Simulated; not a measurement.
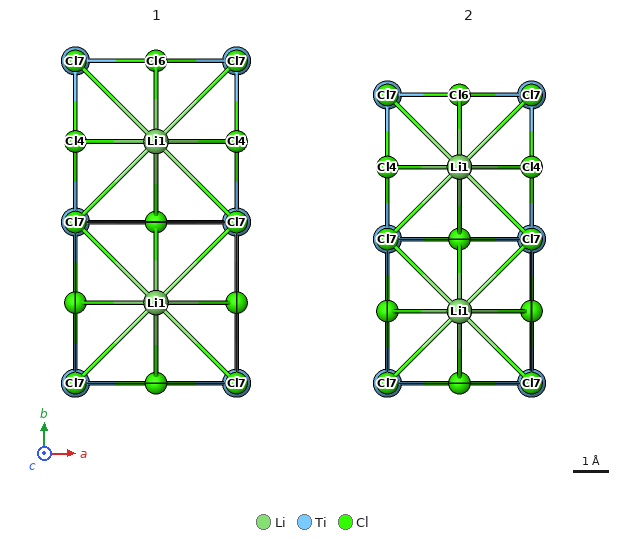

Two geometries of crystalline LiTiCl5 (built on the MgPPd5-123 type type), drawn at one scale. One is the start of a relaxation, the other its converged end. The picture is a ball-and-stick view of the cell of the calculation, repeated 1 × 2 × 1 with one cell outlined, seen along the c axis.

Computed with an electronic-structure code, DFT, PBEsol, plane waves, PAW. Settings: plane-wave cutoff 420 eV; k-point mesh 4 × 4 × 4; occupations fermi dirac; smearing width 0.03 eV; no spin polarisation; cell and atoms relaxed; force threshold 0.01 eV/Å; at most 120 steps.

Question: Which of the two is the end point?

Answer: Structure 2 is the relaxed one. The largest moves relative to the cell, 0.36 Å, are those of Cl atoms. Ti and Li stay in place. The volume changes by −13.0 %, with a = b 4.605 → 4.119 Å (−10.6 %), c 8.154 → 8.871 Å (+8.8 %). Near-neighbour distances that change, for instance: Cl–Li 3.257 → 2.912 Å, Cl–Ti 2.839 → 2.519 Å, Cl–Li 3.338 → 3.627 Å. The space group stays P4/mmm (No. 123). After 9 accepted moves (10 points after the start) the energy has fallen by 288 meV per atom. Largest force component: 1.4 eV/Å at the start, 0.00035 eV/Å at the end. Pressure: −9.01 GPa at the start and 0.01 GPa at the end. At 1 point the geometry stayed and the basis and grid were re-selected for the new cell (energy shift of less than 0.05 meV per atom at most each time).

Limits of the set-up: without a dispersion correction the spacing of layers or molecules that only dispersion holds together is unreliable.

Time and hardware: the PBEsol relaxation behind this (7 atoms in its input) took 21 s of wall time on 4 threads of Arm Neoverse V1, with a peak memory of 0.54 GiB. Command: `dft run input.yaml --threads 4 --pin off --max-ram 4608MiB --backend cpu --events-out ev --progress --plain --runs-dir out`. The host was shared with other jobs. The program was a development build.
